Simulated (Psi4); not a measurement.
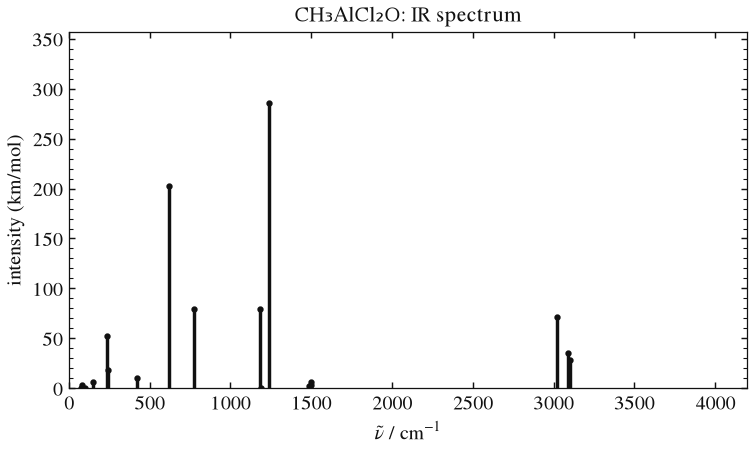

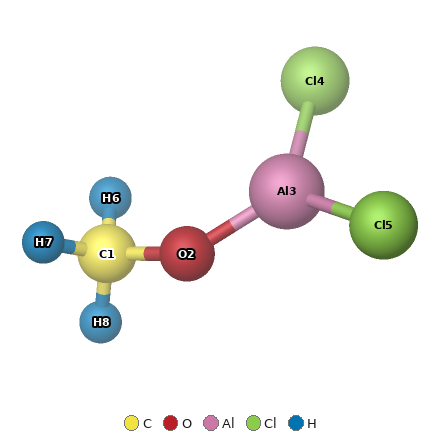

Infrared spectrum of CH₃AlCl₂O, SMILES C[O][Al]([Cl])[Cl], singlet. Unscaled harmonic wavenumbers and double-harmonic intensities, PBE0/def2-TZVP (dispersion D4) in Psi4 1.11, at a geometry relaxed at this level, isolated molecule.

**Which is the highest mode?**

3101.6 cm⁻¹ (28.6 km/mol).

**Which lines are the most intense?**

1236.2 cm⁻¹ (285.3 km/mol), 622.2 cm⁻¹ (202.5 km/mol) and 1181.7 cm⁻¹ (79.7 km/mol).

**List the modes.**

| cm⁻¹ | km/mol |
| --- | --- |
| 78.0 | 0.0 |
| 81.6 | 3.6 |
| 99.5 | 0.6 |
| 148.2 | 6.7 |
| 236.1 | 51.9 |
| 241.5 | 18.0 |
| 421.6 | 10.3 |
| 622.2 | 202.5 |
| 775.3 | 79.3 |
| 1181.7 | 79.7 |
| 1190.9 | 0.1 |
| 1236.2 | 285.3 |
| 1486.5 | 1.8 |
| 1495.7 | 2.8 |
| 1501.4 | 6.5 |
| 3022.1 | 70.9 |
| 3091.8 | 35.7 |
| 3101.6 | 28.6 |

Known limits of this run: one conformer of a flexible molecule.
